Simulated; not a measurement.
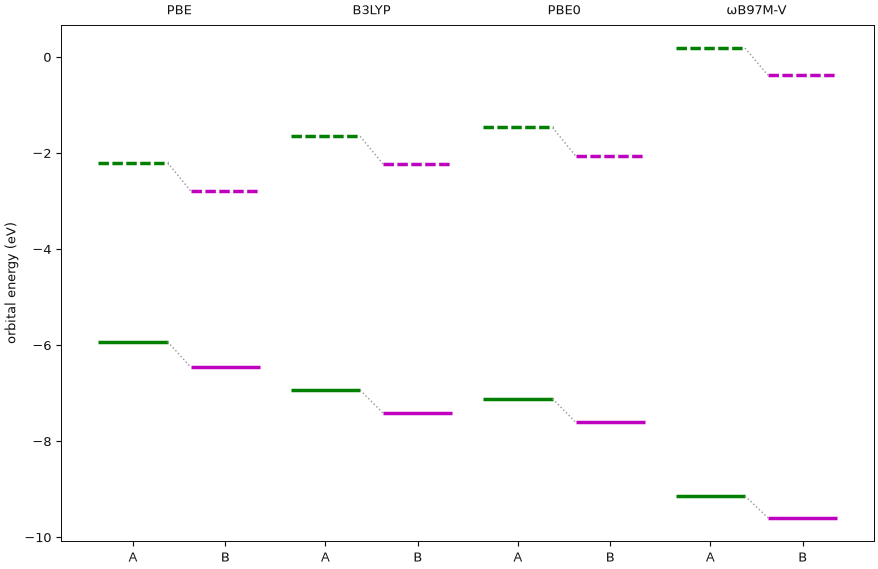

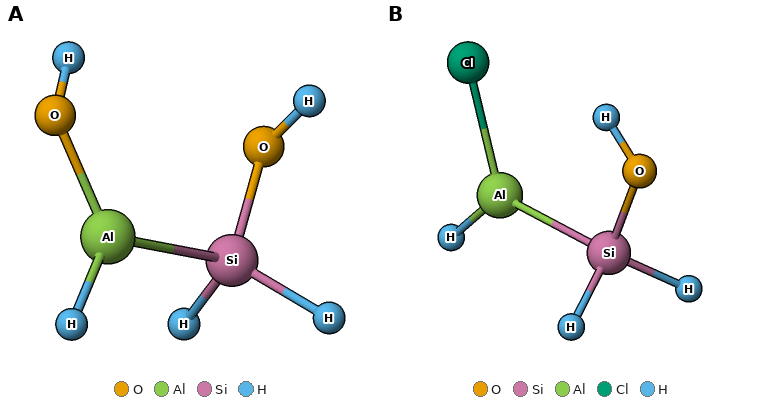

One change: A, AlSiH₅O₂ (SMILES [OH][AlH][SiH2]O), becomes B, AlSiH₄OCl (SMILES O[SiH2][AlH][Cl]). OH on Al is replaced by Cl. HOMO (solid) and LUMO (dashed) computed in def2-TZVPP at PBE0-D4/def2-TZVP geometries, both minima by their frequencies, gas phase. Empty levels above zero depend strongly on the basis.

### What does the change do to HOMO and LUMO?

PBE: the HOMO falls by 0.53 eV, the LUMO falls by 0.59 eV, and the separation goes from 3.73 to 3.67 eV. B3LYP: the HOMO falls by 0.48 eV, the LUMO falls by 0.58 eV, and the separation goes from 5.28 to 5.19 eV. PBE0: the HOMO falls by 0.49 eV, the LUMO falls by 0.59 eV, and the separation goes from 5.65 to 5.54 eV. ωB97M-V: the HOMO falls by 0.46 eV, the LUMO falls by 0.57 eV, and the separation goes from 9.32 to 9.22 eV.

### Do the functionals agree on the effect?

They agree on the direction for both levels; the HOMO shift lies between −0.53 and −0.46 eV and the LUMO shift between −0.59 and −0.57 eV, while the separations themselves differ by up to 5.6 eV between functionals.

Known limits of this run: one conformer of each flexible molecule.
